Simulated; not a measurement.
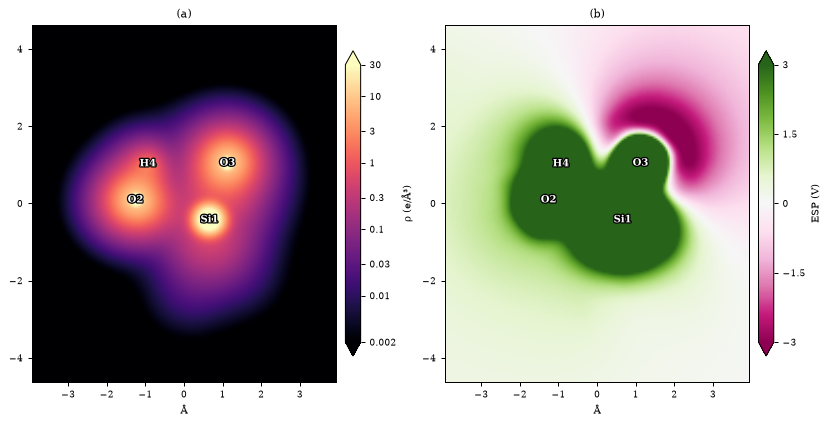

Figure. CH6O2Si. (a) total electron density; (b) electrostatic potential on the plane of atoms Si1, O2 and H4.

The product side of a reaction path; geometry: PBE0-D4/def2-TZVP.

All numbers below come from an electronic-structure code, RKS PBE0-D4/def2-TZVPP.

The calculation's input:

```
crystal:
  periodic: [false, false, false]
  atoms:
    - {symbol: Si, position_ang: [-0.467707, -0.126949, -0.538957]}
    - {symbol: O, position_ang: [1.365844, 0.589435, -0.726611]}
    - {symbol: O, position_ang: [-0.213798, -1.252677, -1.555597]}
    - {symbol: H, position_ang: [1.512195, -0.118595, -1.395716]}
    - {symbol: H, position_ang: [-1.187020, 1.129742, -0.917415]}
    - {symbol: C, position_ang: [-0.581577, -0.373516, 1.294101]}
    - {symbol: H, position_ang: [1.427937, 1.441693, -1.176480]}
    - {symbol: H, position_ang: [-0.393189, 0.557800, 1.834599]}
    - {symbol: H, position_ang: [0.126052, -1.134313, 1.628900]}
    - {symbol: H, position_ang: [-1.588737, -0.712621, 1.553178]}
basis:
  gaussian: {orbitals: def2-TZVPP}
hamiltonian: {xc: pbe0, dispersion: d4}
output: {orbitals: {seedname: orbitals}}
```

Run with:

```sh
dft run in.yaml --threads 4 --pin off --events-out ev --progress --plain --max-ram 9574MiB
```

Question: Interpret the plot.

Answer: The section cuts through Si, O and H sites.
Si–O (1.54 Å): the density is about 1.5 e/Å³ at the midpoint.
O–H (0.99 Å): ρ is about 3.8 e/Å³ halfway.
Outside the dense part of the molecule the potential is most negative (−3.4 V) near O3.

The PBE0-D4/def2-TZVPP run behind this (10 atoms in its input) took 2.2 s (wall time) on 4 threads of Intel Xeon at 2.7 GHz. The host was shared with other jobs. The program was a development build.
